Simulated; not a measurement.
# Scatterers in a linear As chain, part 2 of 6

Which defect blocks the current most, and in which spin?

DFT LDA, plane waves, PAW; relaxation of a chain's period (the session's first sound run).

So far. Step 2 (Relaxing the period): The cell's length comes to 2.284 Å with no moment.

### Step 3. Bands of the perfect wire

This step: DFT LDA, plane waves, PAW; channels and complex bands of a perfect chain.

At the relaxed period the Bloch states of the perfect chain are found at each energy: those that move forward count the open channels, and those that decay describe how a disturbance dies away inside the wire itself. An energy step of 0.035 eV is under the 0.039 eV that the program asks for its thermal average at 300 K.

input.yaml

```yaml
crystal:
  lattice:
    - [7.5, 0.0, 0.0]
    - [0.0, 7.5, 0.0]
    - [0.0, 0.0, 2.283674132]
  atoms:
    - { symbol: As, position: [0.5, 0.5, 0.0] }
kpoints:
  mp_grid: { grid: [1, 1, 36] }
scf:
  occupations: { method: fermi_dirac, width: 0.05 }
hamiltonian:
  xc: lda
output:
  transmission:
    e_range: [-2, 2]
    de: 0.035
    kmesh: [1, 1]
    reduced_basis: true
    leads: [[0, 0]]
```

Started as:

```
$ dft run input.yaml --threads 4 --pin off --max-ram 8192MiB --backend cpu --events-out ev --progress --plain --runs-dir out
```

Numbers of over 12 decimals in the logs are rounded to 6 here.

Output:

```text
[...]
Crystal: 1 atoms, lattice volume = 128.457 Å³
Basis set: ecut = 420 eV, 2511 PW (Γ)
Bands: 12, of which v1, the nominal top of the filled ones, is band 8 counted from 1 (7 counted from 0)
Symmetry: 16 space group operations
[...]
k-points: 19 of 36
[...]
SCF iter   1: F=—  HF=-4772.248385 eV  |F-HF|=—  |Δ(HF+E_count)|=         —  Δρ=2.39e-3  dr2=4.39e-3  ethr=1.77e-3  ⟨swp⟩=5.9  Hψ=1342  notcnv=0
[...]
SCF iter   6: F=-4772.248267 eV  HF=-4772.248267 eV  |F-HF|=1.23e-10  |Δ(HF+E_count)|=   2.19e-8  Δρ=7.42e-7  dr2=2.24e-10  ethr=8.72e-11  ⟨swp⟩=2.3  Hψ=716  notcnv=0
SCF 1 converged in 6 iterations: F = -4772.248267 eV  dr2 = 2.24e-10
[...]
transmission: 3 of 18 steps passed
transmission: 6 of 18 steps passed
[...]
transmission: 18 of 18 steps passed
SCF converged after 6 iterations
Free energy (F): -4772.248267 eV
[...]
Internal energy: -4772.242536 eV  (E = F + TS)
E sigma→0 (E₀):  -4772.245402 eV
Entropy (-TS):   -0.005731 eV (-5.731 meV/atom)
Fermi energy:    -2.858984 eV
[...]
--- Band table (eV; the first three rows and the last of 19) ---
  k-point 0: bands = [... 4 lower, -38.4060, -15.6408, -5.1955, -5.1955, 0.8918, 2.5818, 3.6541, 4.2584]
  k-point 1: bands = [... 4 lower, -38.4072, -15.6193, -5.1731, -5.1731, 0.9133, 2.6038, 3.6760, 4.2805]
  k-point 2: bands = [... 4 lower, -38.4106, -15.5548, -5.1062, -5.1062, 0.9774, 2.6701, 3.7417, 4.3467]
  k-point 18: bands = [... 4 lower, -38.3303, -8.7831, -8.1790, 0.0911, 0.0911, 4.8894, 4.8894, 7.9028]
--- Transmission ---
  basis      : 497 plane waves across, 3 finite elements along
  points     : 1, standing for a mesh of 1 x 1
  filling    : by the input's occupations and mesh, since the crystals that have channels conduct as metals do. If one of these is a semiconductor, that mesh has misplaced its level
  energies   : 115 from -2.000000 to 1.990000 eV about the Fermi level, 0.035000 eV apart; the leads are filled to 0.000000 eV, and channels, transmission and decay are at -0.005000 eV
  crystal 0  : As1, at the sites [0, 0], period 2.2837 Å: whole cells are its period
    offset         : up to 0.0000 Å between an atom of the period and one for which it stands
    filled         : 29.9 meV under the level at which it is neutral
    channels       : 3.000000e0 a spin
    conductance    : 4.1323e14 S/m² at 300 K; may be off by some 0.0 % by where its bands' edges are placed, 0.0 % from the distance to neutral
```

The job ended after 2.6 s (4 threads of AMD EPYC 9B45 (Zen 5), shared host; peak memory 0.49 GiB; 8.2 s of CPU time).

Numbers from this step:

```
energy at zero smearing                                  : -4772.2454 eV
channels at the energy nearest the Fermi level, one spin : 3
conductance of the lead as this run defines it           : 3.000 G₀
band gap                                                 : 0 eV
```

The open channels of the lead, one spin stays at 3 for energy from -2 to 1.99 eV.

The slowest values at each energy, most degenerate partners merged, listed up to 1.5 1/Å. The Im kz of the slowest decaying states by energy, zero at the Fermi level:

```
energy (eV)  decay 1 (Å⁻¹)  decay 2 (Å⁻¹)  decay 3 (Å⁻¹)  decay 4 (Å⁻¹)
     -2.000           1.24           1.40              -              -
     -1.510           1.19           1.36           1.46           1.50
     -0.985           1.13           1.30           1.41           1.45
     -0.495           1.07           1.25           1.37           1.41
     -0.005           1.00           1.20           1.32           1.36
      0.485          0.935           1.14           1.27           1.31
      1.010          0.857           1.08           1.21           1.26
      1.500          0.777           1.02           1.16           1.21
```

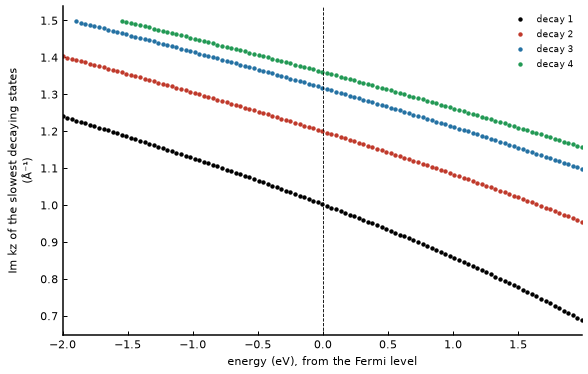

Im kz of the slowest decaying states against energy.

By hand: the program gives 4.1323 × 10^14 S/m² over the cell's cross-section of 56.25 Å² = 5.625 × 10^-19 m², so one cell conducts 2.324 × 10^-4 S. Divided by G0 = 2e²/h = 7.748 × 10^-5 S this is 3.00 G0, a resistance of 4.30 kΩ.

At the computed energy nearest the Fermi level there are 3 channels a spin, and the thermal average gives 3.00 G₀.

### Step 4. Relaxing the junction, 14 atoms, defect one As replaced by Nb

This step: DFT LDA, plane waves, PAW; relaxation of a junction in a chain, ends held.

System of this step: linear As chain, one As replaced by Nb. The cell holds 14 atoms: 13 As and 1 Nb. Its edges and angles: a = 7.500 Å, b = 7.500 Å, c = 32.781 Å, α = 90.0°, β = 90.0°, γ = 90.0°. Regions: held atoms, 7 atoms (7 As); free atoms, 7 atoms (6 As and 1 Nb). Vacuum lies along a and b. The structure's axis is c.

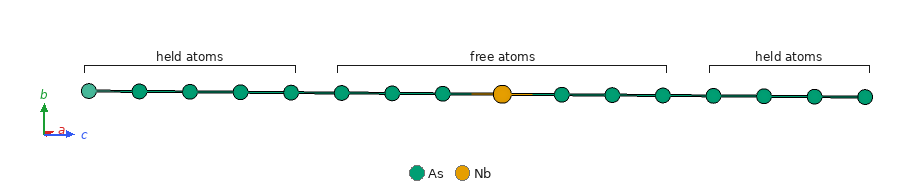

The cell of this step (arsenic teal, niobium orange). Some periodic images of atoms are drawn too.

7 atoms at the defect are free to relax, while 7 stay where the perfect chain has them, so that the ends still repeat as a lead.

input.yaml

```yaml
crystal:
  lattice:
    - [7.5, 0.0, 0.0]
    - [0.0, 7.5, 0.0]
    - [0.0, 0.0, 32.7814378487]
  atoms:
    - { symbol: As, position: [0.5, 0.5, 0.0] }
    - { symbol: As, position: [0.5, 0.5, 0.069663635] }
    - { symbol: As, position: [0.5, 0.5, 0.139327271] }
    - { symbol: As, position: [0.5, 0.5, 0.208990906] }
    - { symbol: As, position: [0.5, 0.5, 0.278654541] }
    - { symbol: As, position: [0.5, 0.5, 0.348318177] }
    - { symbol: As, position: [0.5, 0.5, 0.417981812] }
    - { symbol: Nb, position: [0.5, 0.5, 0.5], spin: 2.0 }
    - { symbol: As, position: [0.5, 0.5, 0.582018188] }
    - { symbol: As, position: [0.5, 0.5, 0.651681823] }
    - { symbol: As, position: [0.5, 0.5, 0.721345459] }
    - { symbol: As, position: [0.5, 0.5, 0.791009094] }
    - { symbol: As, position: [0.5, 0.5, 0.860672729] }
    - { symbol: As, position: [0.5, 0.5, 0.930336365] }
magnetization:
  spin_polarized: true
kpoints:
  mp_grid: { grid: [1, 1, 2] }
scf:
  occupations: { method: fermi_dirac, width: 0.05 }
hamiltonian:
  xc: lda
relax:
  constraints: [{ sites: [0, 1, 2, 3, 11, 12, 13] }]
  f_tol: 0.03
  max_steps: 40
```

Output:

```text
[...]
Crystal: 14 atoms, lattice volume = 1843.956 Å³
Basis set: ecut = 420 eV, 36125 PW (Γ)
Bands: 126, of which v1, the nominal top of the filled ones, is band 104 counted from 1 (103 counted from 0)
Symmetry: 16 space group operations
[...]
k-points: 2
[...]
Starting moments: Σ|m| = 2 μB on 1 of 14 sites
[...]
SCF iter   1: F=—  HF=-66477.620771 eV  |F-HF|=—  |Δ(HF+E_count)|=         —  Δρ=8.77e-3 (↑8.77e-3 ↓6.43e-3)  dr2=2.60e1  dr2_m=5.11e-2  M=1.843 μB ∫|m|=2.367 μB  β_m=0.30  ethr=3.10e-3  ⟨swp⟩=5.8  Hψ=1673  notcnv=0
[...]
SCF iter  20: F=-66476.557366 eV  HF=-66476.557366 eV  |F-HF|=1.12e-9  |Δ(HF+E_count)|=  8.59e-10  Δρ=1.16e-7 (↑1.16e-7 ↓2.59e-8)  dr2=1.22e-9  dr2_m=5.74e-11  M=2.961 μB ∫|m|=4.278 μB  ethr=2.98e-11  ⟨swp⟩=1.0  Hψ=1024  notcnv=0
SCF 1 converged in 20 iterations: F = -66476.557366 eV  dr2 = 1.22e-9
[...]
relax step   1: F+E_penalty+E_count = -66476.55736632 eV  Δ(F+E_penalty+E_count) = +0.000e0 eV  max|allowed force component| = 1.567e0 eV/Å  Δτ_max = 0.0000 Å  (20 SCF iters, dr2 threshold 2.25e-5 eV, accepted)
[...]
Starting moments: Σ|m| = 2 μB on 1 of 14 sites; this step starts from the density that it was given
[...]
SCF iter   8: F=-66477.132042 eV  HF=-66477.132057 eV  |F-HF|=1.52e-5  |Δ(HF+E_count)|=   4.52e-6  Δρ=1.14e-5 (↑1.14e-5 ↓7.50e-6)  dr2=1.53e-5  dr2_m=3.85e-7  M=2.858 μB ∫|m|=3.645 μB  ethr=1.79e-8  ⟨swp⟩=1.5  Hψ=1644  notcnv=0
SCF 2 converged in 8 iterations: F = -66477.132042 eV  dr2 = 1.53e-5
relax step   2: F+E_penalty+E_count = -66477.13204152 eV  Δ(F+E_penalty+E_count) = -5.747e-1 eV  max|allowed force component| = 6.354e-1 eV/Å  Δτ_max = 0.1991 Å  (8 SCF iters, dr2 threshold 1.00e-4 eV, accepted)
SCF iter   1: F=—  HF=-66477.177224 eV  |F-HF|=—  |Δ(HF+E_count)|=         —  Δρ=5.29e-4 (↑4.91e-4 ↓5.29e-4)  dr2=3.05e-2  dr2_m=4.16e-4  M=2.958 μB ∫|m|=3.666 μB  β_m=0.30  ethr=1.89e-4  ⟨swp⟩=5.2  Hψ=956  notcnv=0  defer=34
[...]
SCF iter   7: F=-66477.174432 eV  HF=-66477.174434 eV  |F-HF|=1.70e-6  |Δ(HF+E_count)|=   2.21e-7  Δρ=5.88e-6 (↑5.88e-6 ↓1.47e-6)  dr2=2.03e-6  dr2_m=1.69e-7  M=2.950 μB ∫|m|=3.641 μB  ethr=1.09e-9  ⟨swp⟩=1.0  Hψ=1440  notcnv=0
SCF 3 converged in 7 iterations: F = -66477.174432 eV  dr2 = 2.03e-6
[...]
relax step   3: F+E_penalty+E_count = -66477.17443235 eV  Δ(F+E_penalty+E_count) = -4.239e-2 eV  max|allowed force component| = 3.389e-1 eV/Å  Δτ_max = 0.0645 Å  (7 SCF iters, dr2 threshold 2.52e-5 eV, accepted)
[...]
relax step   4: F+E_penalty+E_count = -66477.22088436 eV  Δ(F+E_penalty+E_count) = -4.645e-2 eV  max|allowed force component| = 4.827e-1 eV/Å  Δτ_max = 0.0335 Å  (7 SCF iters, dr2 threshold 1.89e-5 eV, accepted)
[...]
relax step   5: F+E_penalty+E_count = -66477.28016386 eV  Δ(F+E_penalty+E_count) = -5.928e-2 eV  max|allowed force component| = 4.518e-1 eV/Å  Δτ_max = 0.0510 Å  (7 SCF iters, dr2 threshold 6.63e-5 eV, accepted)
[...]
relax step   6: F+E_penalty+E_count = -66477.10539542 eV  Δ(F+E_penalty+E_count) = +1.748e-1 eV  max|allowed force component| = 1.582e0 eV/Å  Δτ_max = 0.1965 Å  (9 SCF iters, dr2 threshold 1.00e-4 eV, rejected (line search))
[...]
relax step   7: F+E_penalty+E_count = -66477.33543223 eV  Δ(F+E_penalty+E_count) = -5.527e-2 eV  max|allowed force component| = 4.400e-2 eV/Å  Δτ_max = 0.0856 Å  (12 SCF iters, accepted)
SCF iter   1: F=—  HF=-66477.336154 eV  |F-HF|=—  |Δ(HF+E_count)|=         —  Δρ=6.38e-5 (↑6.30e-5 ↓6.38e-5)  dr2=2.75e-4  dr2_m=3.49e-5  M=3.191 μB ∫|m|=4.200 μB  β_m=0.65  ethr=1.73e-6  ⟨swp⟩=2.0  Hψ=818  notcnv=0  defer=28
[...]
SCF iter   8: F=-66477.335637 eV  HF=-66477.335637 eV  |F-HF|=5.24e-8  |Δ(HF+E_count)|=   4.87e-9  Δρ=6.96e-7 (↑6.96e-7 ↓1.93e-7)  dr2=5.65e-8  dr2_m=2.41e-9  M=3.192 μB ∫|m|=4.200 μB  ethr=1.38e-11  ⟨swp⟩=1.8  Hψ=1542  notcnv=0
SCF 8 converged in 8 iterations: F = -66477.335637 eV  dr2 = 5.65e-8
relax step   8: F+E_penalty+E_count = -66477.33563729 eV  Δ(F+E_penalty+E_count) = -2.051e-4 eV  max|allowed force component| = 5.928e-3 eV/Å  Δτ_max = 0.0039 Å  (8 SCF iters, accepted)
SCF converged after 8 iterations
Magnetization: 3.1919 μB (105.5960 up, 102.4040 down)
Absolute magnetization: 4.1924 μB (∫|ρ↑−ρ↓|, with the PAW one-centre terms)
[...]
Per-site moments (μB) at R_I (Å): [(0.024300, 0.942016), (-0.025672, 0.942016), (0.00762733, 0.942016), (0.00149795, 0.908299), (-0.023445, 0.908299), (0.078825, 0.896410), (-0.035357, 0.896410), (1.487568, 1.009485), (-0.035357, 0.896410), (0.078825, 0.896410), (-0.023445, 0.908299), (0.00149795, 0.908299), (0.00762733, 0.942016), (-0.025672, 0.942016)]
Free energy (F): -66477.335637 eV
[...]
Internal energy: -66477.195761 eV  (E = F + TS)
E sigma→0 (E₀):  -66477.265699 eV
Entropy (-TS):   -0.139876 eV (-9.991 meV/atom)
Fermi energy:    -2.653314 eV
[...]
--- Forces (eV/Å), atoms counted from 1 ---
  atom   1  As    -0.00000000     0.00000000     0.00000000
  atom   2  As    -0.00000000    -0.00000000    -0.69196064
  atom   3  As    -0.00000000     0.00000000     0.33363290
  atom   4  As    -0.00000000     0.00000000     0.39194096
  atom   5  As    -0.00000000     0.00000000    -0.00126388
  atom   6  As     0.00000000     0.00000000    -0.00179678
  atom   7  As     0.00000000     0.00000000     0.00592759
  atom   8  Nb     0.00000000    -0.00000000     0.00000000
  atom   9  As     0.00000000     0.00000000    -0.00592759
  atom  10  As     0.00000000     0.00000000     0.00179678
  atom  11  As    -0.00000000     0.00000000     0.00126388
  atom  12  As    -0.00000000     0.00000000    -0.39194096
  atom  13  As    -0.00000000     0.00000000    -0.33363290
  atom  14  As    -0.00000000    -0.00000000     0.69196064
  max |Σ_I F_I| component: 3.15e-26 eV/Å
--- Relaxed structure (8 steps of the walk, 7 accepted, 0 SCFs on fresh bases) ---
  F+E_penalty+E_count = -66477.33563729 eV   max|allowed force component| = 5.928e-3 eV/Å
  atoms:
    - { symbol: As, position: [0.5, 0.5, 0.0] }
    - { symbol: As, position: [0.5, 0.5, 0.069664] }
    - { symbol: As, position: [0.5, 0.5, 0.139327] }
    - { symbol: As, position: [0.5, 0.5, 0.208990906] }
    - { symbol: As, position: [0.5, 0.5, 0.276161] }
    - { symbol: As, position: [0.5, 0.5, 0.359056] }
    - { symbol: As, position: [0.5, 0.5, 0.425347] }
    - { symbol: Nb, position: [0.5, 0.5, 0.5] }
    - { symbol: As, position: [0.5, 0.5, 0.574653] }
    - { symbol: As, position: [0.5, 0.5, 0.640944] }
    - { symbol: As, position: [0.5, 0.5, 0.723839] }
    - { symbol: As, position: [0.5, 0.5, 0.791009] }
    - { symbol: As, position: [0.5, 0.5, 0.860673] }
    - { symbol: As, position: [0.5, 0.5, 0.930336] }
```

Elapsed: 46 s, on 4 threads; peak memory 3.7 GiB.

Relaxation path:

```
step  energy less that of the first step (eV)  largest force component (eV/Å)
   1                                   0.0000                          1.5674
   2                                  -0.5747                          0.6354
   3                                  -0.6171                          0.3389
   4                                  -0.6635                          0.4827
   5                                  -0.7228                          0.4518
   6                                  -0.5480                          1.5823
   7                                  -0.7781                          0.0440
   8                                  -0.7783                          0.0059
```

Relaxation step 6 was tried and not accepted.

The run keeps the 16 symmetry operations that it works with, so distortions that break them were not tested.

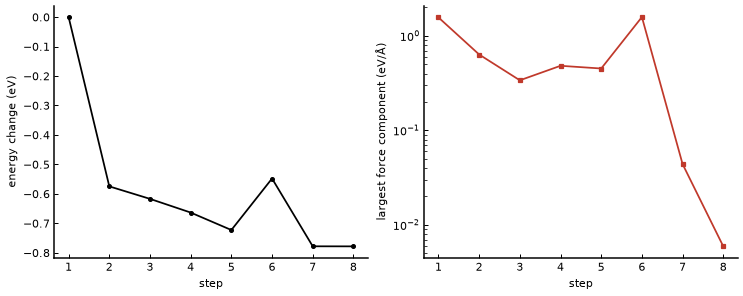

Energy and largest force along the relaxation.

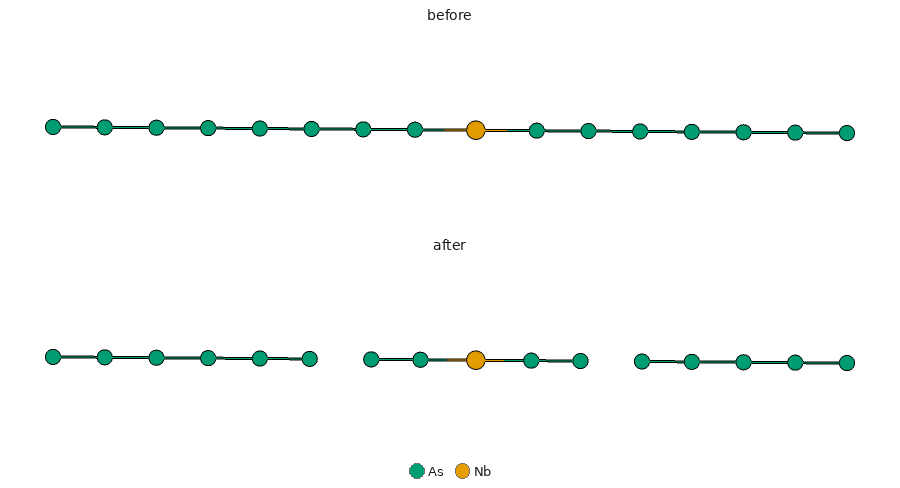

Before and after, at one scale.

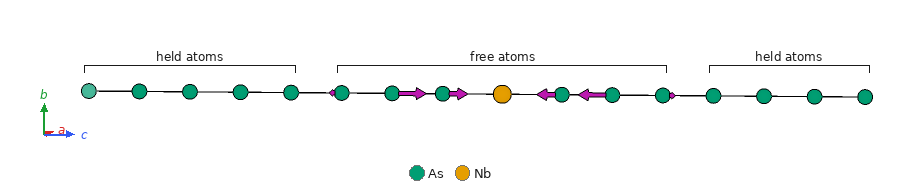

Displacements in the relaxation, exaggerated; the longest in the cell stands for 0.35 Å. Some periodic images of atoms are drawn too.

The atoms that moved most (Å):

```
atom     dx     dy      dz  length
 As6  0.000  0.000   0.352   0.352
As10  0.000  0.000  -0.352   0.352
 As9  0.000  0.000  -0.241   0.241
 As7  0.000  0.000   0.241   0.241
As11  0.000  0.000   0.082   0.082
 As5  0.000  0.000  -0.082   0.082
```

This step gave:

- energy at zero smearing: -66477.2657 eV
- total moment: 3.192 μB
- absolute moment: 4.192 μB

Site moment by atom:

```
atom  site moment (μB)
 As1              0.02
 As2             -0.03
 As3              0.01
 As4              0.00
 As5             -0.02
 As6              0.08
 As7             -0.04
 Nb8              1.49
 As9             -0.04
As10              0.08
As11             -0.02
As12              0.00
As13              0.01
As14             -0.03
```

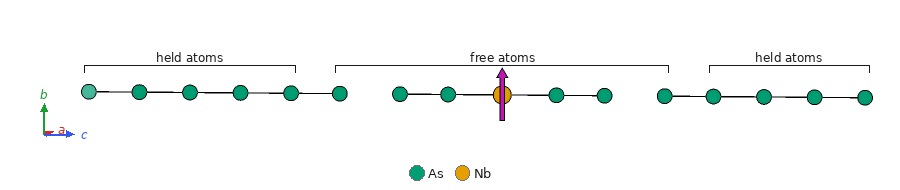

Site moment as arrows, the longest 1.49 μB. Up and down stand for the sign. Arrows give size and sign along the axis of quantisation, drawn up and down the page. Some periodic images of atoms are drawn too.

The largest force component on a free atom ends at 0.006 eV/Å, under the limit of 0.03. Nb ends nearest to As at 2.45 Å and As at 2.45 Å; its sphere holds +1.49 μB.

(Part 2 of 6 ends here.)

[Logs are printed without paths, hosts, clocks, repeated set-up lines and the standing remarks that a program may print on its own settings, such as how far it seeks lower states.]

[Hosts, paths, dates, database ids (printed as entryN), source tags and the programs' standing remarks are cut or masked in the printed files.]
